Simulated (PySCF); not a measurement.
## Run report: GeH2F6, geometry relaxation

System: GeH2F6, SMILES [F][Ge]([F])([F])[F].F.F.
Method: PBE0-D3(BJ)/def2-SVPD geometry optimisation, gas phase (PySCF 2.14.0).

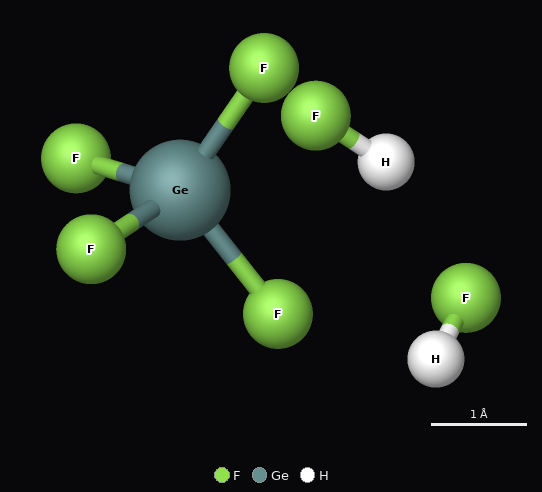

The structure as given in the input (ball-and-stick view, seen at a tilt). Sticks mark near contacts. Bond lengths as drawn: F–Ge 1.65 to 1.71 Å and F–H 0.95 to 0.96 Å.

Input:
```
{"job": {"xc": "PBE0", "basis": "def2-SVPD", "d3": "d3bj", "grid": 2, "kind": "geom", "shake": 0.01}, "charge": 0, "multiplicity": 1, "parts": [{"atoms": "0-4", "charge": 0, "multiplicity": 1}, {"atoms": "5-6", "charge": 0, "multiplicity": 1}, {"atoms": "7-8", "charge": 0, "multiplicity": 1}]}
F      1.434477    -1.029900     0.200136
Ge    -0.117821    -0.317518     0.186829
F      0.150843     1.337000     0.111295
F     -1.120943    -0.614482    -1.090004
F     -0.877151    -0.502291     1.700125
F     -0.598635    -2.735429     0.412913
H     -0.942231    -3.152868     1.204037
F     -1.517066    -2.888205     2.737809
H     -1.543736    -1.985013     3.020248
```

The first line tells a small driver script what to run in PySCF; the rest is the geometry in Å.

Launch command:
```bash
OMP_NUM_THREADS=1 python <driver script> task.json out
```

Output:
```
step   0  E = -2675.90780846  max force = 0.030353
step   1  E = -2675.91365071  max force = 0.015951
step   2  E = -2675.91473972  max force = 0.005708
step   3  E = -2675.91534522  max force = 0.005503
step   4  E = -2675.91562836  max force = 0.001354
step   5  E = -2675.91574349  max force = 0.001090
step   6  E = -2675.91584104  max force = 0.000995
step   7  E = -2675.91584963  max force = 0.000239
optimisation converged
```

Trajectory as extended XYZ (Å, eV, eV/Å), 8 frames, from step=0 to step=7:
```
9
Properties=species:S:1:pos:R:3:forces:R:3 step=0 energy=-72815.16033
F     1.4345   -1.0299    0.2001   -0.0872   0.0363  -0.1238
Ge   -0.1178   -0.3175    0.1868    1.2511  -0.8253   1.1961
F     0.1508    1.3370    0.1113    0.2755   1.2700  -0.0607
F    -1.1209   -0.6145   -1.0900   -1.1191  -0.4945  -1.5608
F    -0.8771   -0.5023    1.7001   -0.3567   0.0768   0.7248
F    -0.5986   -2.7354    0.4129   -0.2448  -0.7069   0.3852
H    -0.9422   -3.1529    1.2040    0.3461   0.8917  -0.6613
F    -1.5171   -2.8882    2.7378   -0.2154   0.6441   0.6951
H    -1.5437   -1.9850    3.0202    0.1506  -0.8923  -0.5945
9
Properties=species:S:1:pos:R:3:forces:R:3 step=1 energy=-72815.31931
F     1.4361   -1.0566    0.1899   -0.1569   0.0390   0.0060
Ge   -0.1162   -0.3513    0.2151   -0.5112   0.4177  -0.3234
F     0.1719    1.3614    0.1272   -0.1733  -0.8202   0.0710
F    -1.1513   -0.6859   -1.1335    0.5703   0.1885   0.7859
F    -0.8988   -0.5194    1.7734    0.2456   0.0078  -0.5348
F    -0.5922   -2.8180    0.3909   -0.0110   0.1982   0.1142
H    -0.9489   -2.9987    1.2432   -0.0149  -0.1101   0.0098
F    -1.5525   -2.9106    2.8189    0.0343   0.0383  -0.0963
H    -1.4970   -1.9844    2.8965    0.0172   0.0407  -0.0324
9
Properties=species:S:1:pos:R:3:forces:R:3 step=2 energy=-72815.34894
F     1.4285   -1.0826    0.1834    0.0869   0.0038  -0.0361
Ge   -0.1213   -0.3841    0.2130   -0.2633  -0.0488   0.0008
F     0.1520    1.3102    0.1452   -0.0312  -0.1561   0.0245
F    -1.1451   -0.7011   -1.1177    0.1428   0.0577   0.1456
F    -0.8986   -0.5664    1.7531    0.0270   0.2401   0.0082
F    -0.5960   -2.7323    0.4375    0.0858  -0.1762  -0.2935
H    -0.9558   -3.0481    1.2477   -0.0345   0.1741   0.1620
F    -1.5380   -2.8932    2.7785   -0.0753  -0.1509   0.1326
H    -1.4903   -1.9692    2.8838    0.0617   0.0564  -0.1440
9
Properties=species:S:1:pos:R:3:forces:R:3 step=3 energy=-72815.36542
F     1.4174   -1.0913    0.2023    0.1040  -0.0348   0.0087
Ge   -0.1326   -0.3943    0.2358    0.1334  -0.1549  -0.0622
F     0.1442    1.2853    0.1500    0.0569   0.2830   0.0033
F    -1.1503   -0.7080   -1.0821   -0.1711  -0.0548  -0.2076
F    -0.9022   -0.5263    1.7747   -0.1288  -0.1104   0.2635
F    -0.5919   -2.7634    0.4160   -0.0141   0.0420   0.0526
H    -0.9502   -3.0009    1.2554   -0.0238  -0.0759   0.0378
F    -1.5525   -2.9012    2.8034    0.0411   0.0089  -0.1029
H    -1.4699   -1.9730    2.8312    0.0023   0.0970   0.0067
9
Properties=species:S:1:pos:R:3:forces:R:3 step=4 energy=-72815.37312
F     1.4221   -1.0907    0.2012   -0.0077   0.0023   0.0091
Ge   -0.1334   -0.3989    0.2381    0.0323  -0.0664  -0.0616
F     0.1427    1.2893    0.1608   -0.0028   0.0165   0.0240
F    -1.1544   -0.7104   -1.0870   -0.0167  -0.0031  -0.0036
F    -0.9045   -0.5456    1.7839   -0.0205  -0.0023   0.0517
F    -0.5960   -2.7706    0.4231    0.0314   0.0585  -0.0446
H    -0.9538   -3.0081    1.2632   -0.0317  -0.0414   0.0671
F    -1.5435   -2.8900    2.7837   -0.0037  -0.0338  -0.0049
H    -1.4695   -1.9612    2.8295    0.0195   0.0697  -0.0372
9
Properties=species:S:1:pos:R:3:forces:R:3 step=5 energy=-72815.37625
F     1.4199   -1.1023    0.2051   -0.0145   0.0172   0.0038
Ge   -0.1384   -0.4154    0.2444    0.0198  -0.0462  -0.0327
F     0.1370    1.2750    0.1748   -0.0134  -0.0343   0.0194
F    -1.1620   -0.7207   -1.0815    0.0027   0.0141   0.0154
F    -0.9078   -0.5593    1.7948   -0.0048   0.0420   0.0198
F    -0.5948   -2.7583    0.4316    0.0123  -0.0050  -0.0303
H    -0.9559   -3.0151    1.2667   -0.0134   0.0004   0.0415
F    -1.5432   -2.8802    2.7816   -0.0071  -0.0442  -0.0038
H    -1.4594   -1.9499    2.8034    0.0184   0.0560  -0.0332
9
Properties=species:S:1:pos:R:3:forces:R:3 step=6 energy=-72815.37891
F     1.4157   -1.1197    0.2162   -0.0187   0.0068   0.0037
Ge   -0.1478   -0.4445    0.2598    0.0246  -0.0094  -0.0070
F     0.1263    1.2468    0.2001   -0.0081  -0.0241   0.0020
F    -1.1766   -0.7351   -1.0655    0.0006   0.0051   0.0143
F    -0.9131   -0.5676    1.8189    0.0031   0.0339  -0.0088
F    -0.5970   -2.7540    0.4469    0.0200  -0.0102  -0.0512
H    -0.9598   -3.0200    1.2817   -0.0106   0.0106   0.0294
F    -1.5400   -2.8611    2.7660   -0.0164  -0.0482   0.0240
H    -1.4389   -1.9293    2.7519    0.0054   0.0357  -0.0065
9
Properties=species:S:1:pos:R:3:forces:R:3 step=7 energy=-72815.37914
F     1.4155   -1.1219    0.2172   -0.0037   0.0023   0.0024
Ge   -0.1468   -0.4452    0.2592    0.0091   0.0017  -0.0052
F     0.1278    1.2455    0.1973   -0.0013  -0.0123  -0.0037
F    -1.1776   -0.7364   -1.0643   -0.0004   0.0038   0.0089
F    -0.9122   -0.5623    1.8186   -0.0006  -0.0005  -0.0059
F    -0.5955   -2.7557    0.4445   -0.0031  -0.0076   0.0063
H    -0.9594   -3.0181    1.2807    0.0014   0.0051  -0.0014
F    -1.5422   -2.8613    2.7699    0.0003   0.0047  -0.0044
H    -1.4394   -1.9291    2.7520   -0.0018   0.0029   0.0030
```

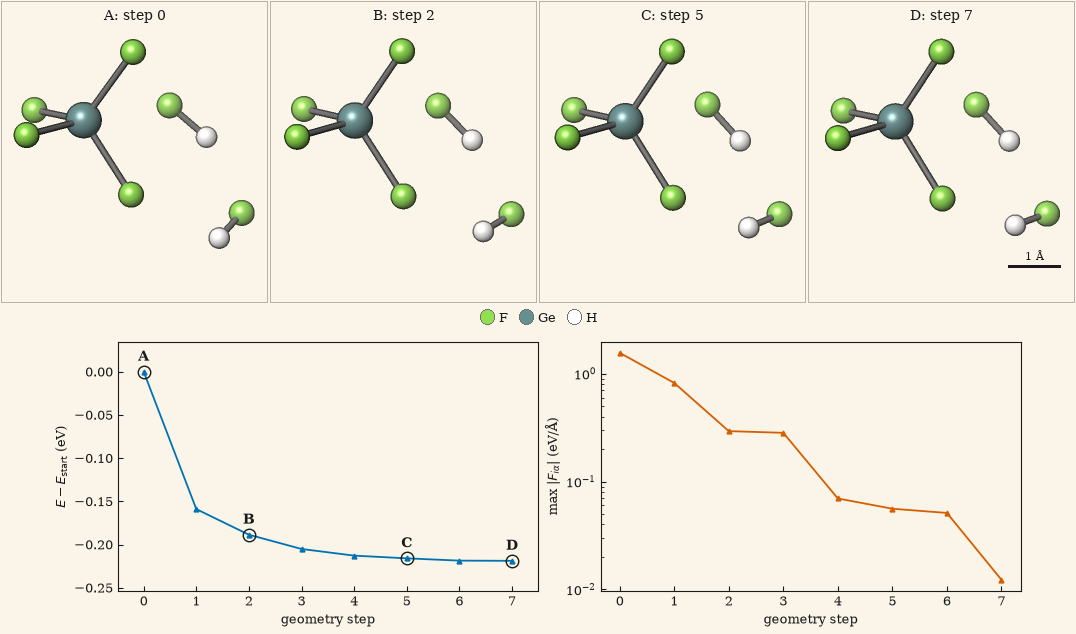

Frames of the relaxation (ball-and-stick view, seen at a tilt) above the curves, on which the letters mark them (steps are counted from 0).

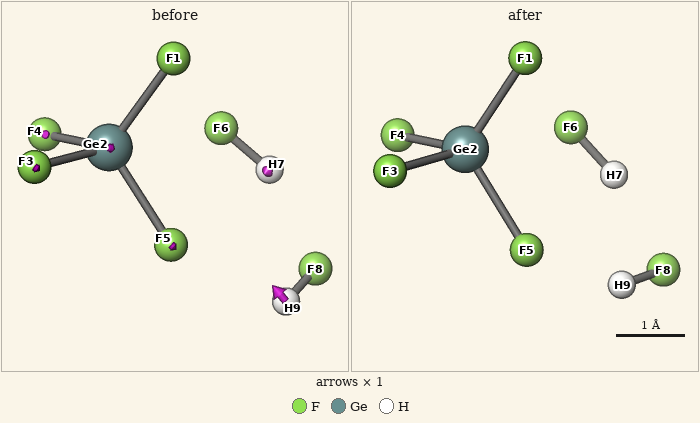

Before (left) and after (right) the relaxation, at one scale (ball-and-stick view, seen at a tilt). The pink arrows give the displacements, at true length. Over 7 geometry steps the energy falls by 0.219 eV. The largest force component goes from 1.6 to 0.012 eV/Å. H9 moves most after the best rigid fit: 0.33 Å. By element the largest moves are H 0.33 Å, F 0.11 Å, Ge 0.11 Å. Among the contacts that change: Ge2–F4 1.651 → 1.703 Å, Ge2–F5 1.703 → 1.741 Å, Ge2–F3 1.678 → 1.714 Å, F6–H7 0.958 → 0.949 Å. Among the angles that change: F3–Ge2–F5 102.6° → 99.7°, F1–Ge2–F5 110.7° → 113.5°. (Atoms are counted from 1 in the order of the input.)

Results in brief:

| quantity | value |
| --- | --- |
| outcome | converged |
| total energy | −2675.915850 hartree |
| dipole moment | 1.76 D |
| point group | C1 |
| hardware | 1 CPU thread, shared host |
| wall time | 2.5 min |
| peak memory | 0.81 GiB |

Hardware used: one thread of Arm Neoverse V1. The machine was shared with other jobs.
